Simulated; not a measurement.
# Layer-resolved density of states of Mg/W(110)

The density of states of Mg/W(110), projected onto the atoms of each layer (LDA, 6 × 6 k-points in the plane). Symbols along the top name the layers, the dashed line is the Fermi level. The brightest or darkest 1 % of values share one colour.

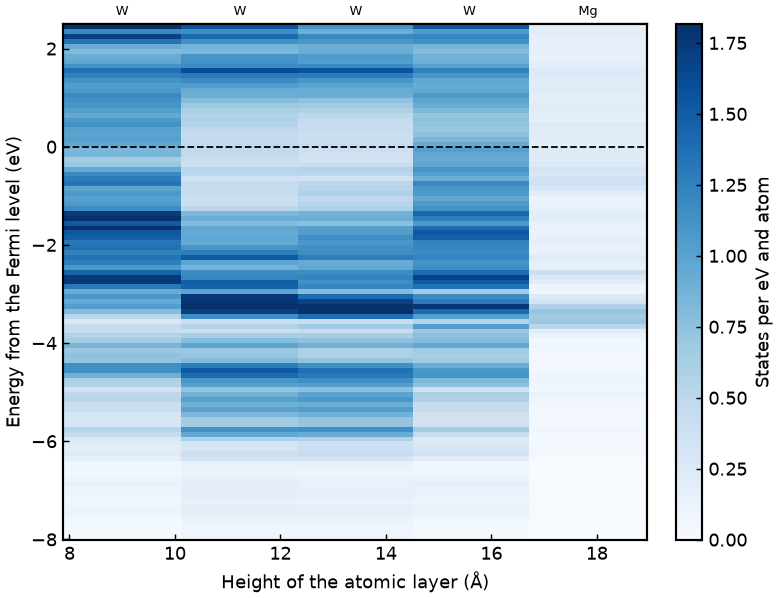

The filled Mg states in this window gather around −3.4 eV: 41 % of them lie within 0.75 eV of it. Within 1 eV of the Fermi level the W layer at 9.0 Å has the most states, 1.02 per eV and atom, and the Mg layer at 17.8 Å the fewest, 0.24. There is one Mg atom to 14.1 Å² of surface. Mg sits on the upper face alone. The lower face is bare. Only some of the empty bands were computed, so the map stops below the last of them and may lack states near its top. Spin–orbit coupling is left out.

Cost of the run (relaxation of atoms and DOS, LDA, MgW8, 18 atoms, k-mesh 6×6×1, cutoff 420 eV): 4.8 min of wall time on 4 threads of Arm Neoverse V2, shared host.
